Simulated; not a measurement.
CH₆BNS: several calculations on one system

## 1. Relaxation

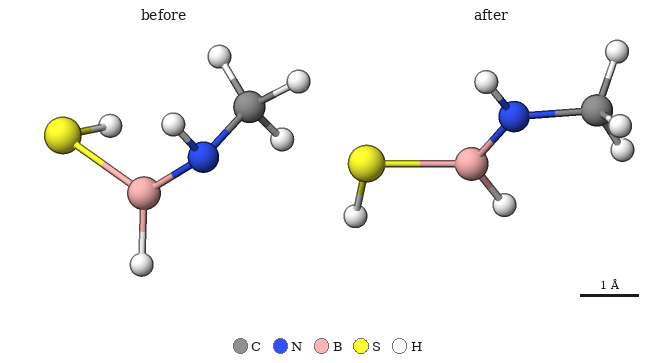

The structure of CH$_{6}$BNS before (left) and after (right) a relaxation, at one scale.

A ball-and-stick model, seen from a free direction.

The run was meant to prepare an end point of a later path (torsion) calculation, from a guessed geometry; whether the relaxed structure still is that end point isn't judged here.

Level of theory: RKS PBE0/def2-SVP. Settings: no spin polarisation; force threshold 0.015 eV/Å; at most 40 steps.

Q: Describe what moved and what it gained.

A: The atom that moves furthest after the best rigid fit is an H atom (2.19 Å). Largest moves by element: H 2.19 Å, N 0.94 Å, S 0.78 Å, B 0.72 Å, C 0.45 Å. Near-neighbour distances that change, for instance: B–S 1.946 → 1.823 Å, B–N 1.499 → 1.394 Å, C–H 1.160 → 1.104 Å, B–H 1.248 → 1.208 Å. Bond angles that change, for instance: C–N–B 108.5° → 126.3°, B–N–H 105.5° → 119.6°, B–S–H 89.8° → 96.3°. Among other motions, groups turn about B–S by about 90°. After 17 geometry steps the energy has fallen by 2.112 eV. The largest force component goes from 2.4 to 0.015 eV/Å. Cost: 75 s on 1 thread of Arm Neoverse V1, with other jobs on the host, peak memory 0.17 GiB.

## 2. Relaxation

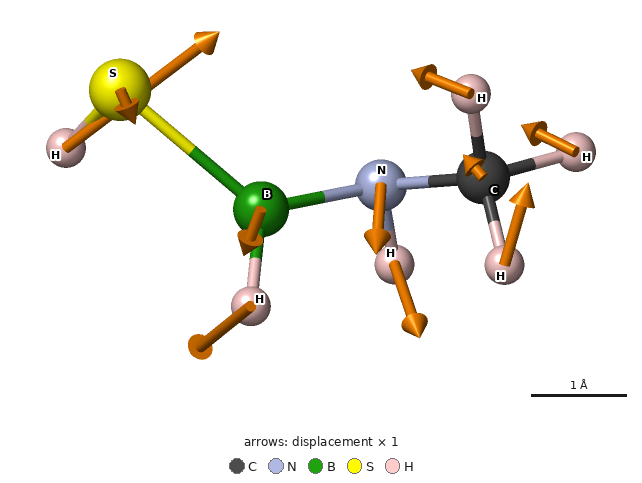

A relaxation of CH₆BNS. The starting structure is drawn; orange arrows show the displacements, at their true length. The two geometries are superimposed by the best rigid fit.

The picture is a ball-and-stick view, seen at a tilt.

The run was meant to prepare an end point of a later path (torsion) calculation, from a guessed geometry; whether the relaxed structure still is that end point isn't judged here.

Computed with RKS PBE0/def2-SVP.

Input
```yaml
crystal:
  periodic: [false, false, false]
  atoms:
    - { symbol: C, position_ang: [-1.0259, 0.4537, -0.4151] }
    - { symbol: "N", position_ang: [-0.7015, -0.3995, 0.6657] }
    - { symbol: B, position_ang: [0.7797, -0.3425, 0.8903] }
    - { symbol: S, position_ang: [1.60063, 0.35905, 2.50938] }
    - { symbol: H, position_ang: [-0.6014, 0.1778, -1.4031] }
    - { symbol: H, position_ang: [-2.1766, 0.484, -0.5597] }
    - { symbol: H, position_ang: [-0.7632, 1.5502, -0.1869] }
    - { symbol: H, position_ang: [-0.8975, -1.3579, 0.3777] }
    - { symbol: H, position_ang: [1.56275, -0.67474, -0.02308] }
    - { symbol: H, position_ang: [1.58432, -0.90916, 3.06139] }
basis:
  gaussian: { orbitals: def2-SVP }
hamiltonian:
  xc: pbe0
relax:
  f_tol: 0.015
  max_steps: 40
```

Launched with:
```bash
dft run input.yaml --threads 1 --pin off --max-ram 2048MiB --backend cpu --events-out ev --progress --plain --runs-dir out
```

Which element moves most?

Hydrogen: up to 2.38 Å, against 0.89 Å for nitrogen.

What happened in the run?

H10 moves most after the best rigid fit: 2.38 Å. Largest moves by element: H 2.38 Å, N 0.89 Å, B 0.63 Å, S 0.42 Å, C 0.34 Å. Near-neighbour distances that change, for instance: B3–S4 1.946 → 1.814 Å, N2–B3 1.499 → 1.398 Å, C1–H6 1.160 → 1.104 Å, C1–H7 1.150 → 1.098 Å. Among the angles between lasting bonds that change: C1–N2–B3 108.5° → 130.7°, B3–S4–H10 89.8° → 100.1°, B3–N2–H8 105.5° → 115.8°. Among other motions, groups turn about B3–S4 by about 85°. The energy falls by 2.129 eV in 17 accepted moves (18 points after the start). Largest force component: 2.3 eV/Å at the start, 0.013 eV/Å at the end. The line search rejected the trial step at point 16 of the run, counted from 0. The run took 78 s on 1 thread of Arm Neoverse V1, with other jobs on the host, peak memory 0.17 GiB.

## 3. Path

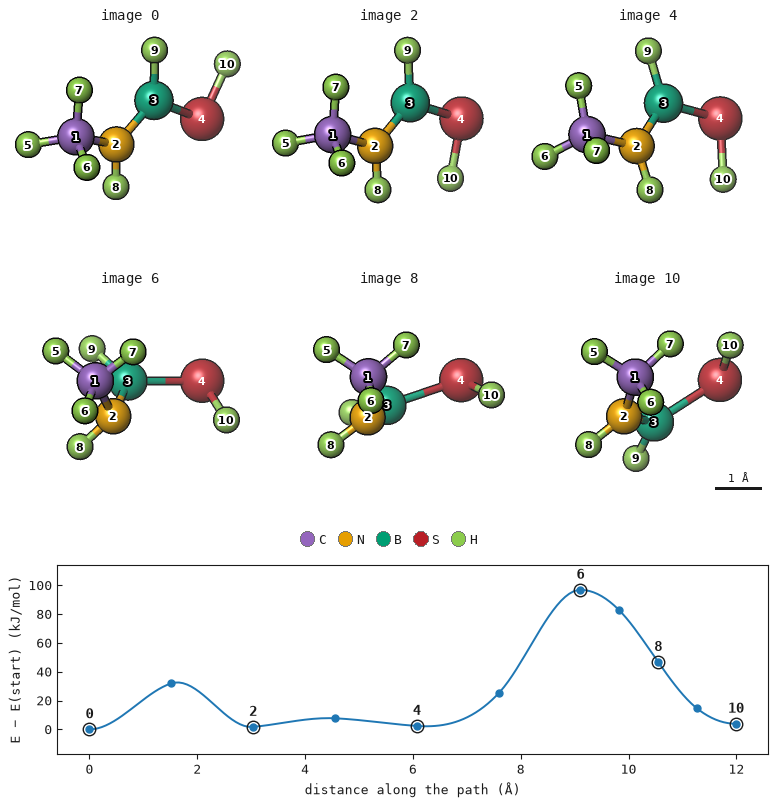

A nudged-elastic-band calculation for CH$_{6}$BNS. Images are numbered from 0 (start) to 10 (end). Style: ball-and-stick. Shown from a free direction.

Theory: RKS PBE0/def2-SVP. Settings: 9 movable images; climbing image; force threshold 0.05 eV/Å; iteration limit 59; starting path by image-dependent pair potential.

**Describe the mechanism and the energy profile.**

The energy climbs by 96.8 kJ/mol to image 6 and then falls by 93.0 kJ/mol, so the end point sits at +3.9 kJ/mol. The profile has 3 maxima (images 1, 3, 6) with a dip at image 2, 4 (+1.7 kJ/mol, +2.4 kJ/mol), so the process runs in steps. The path has more than one stage, and so few images may leave a stage unresolved. No bond forms or breaks between the ends. Among the angles between lasting bonds that change up to the highest image: C1–N2–B3 126.3° → 114.9°, B3–N2–H8 119.6° → 109.8°. The band converged in 28 iterations. The largest component of the band force went from 1.7 to 0.044 eV/Å. The climbing image converged on the top of the path. Its vibrational analysis gives one imaginary mode (253i cm⁻¹), as a transition state must have.

The run took 15 min on 1 thread of Arm Neoverse V1, with other jobs on the host, peak memory 0.17 GiB.
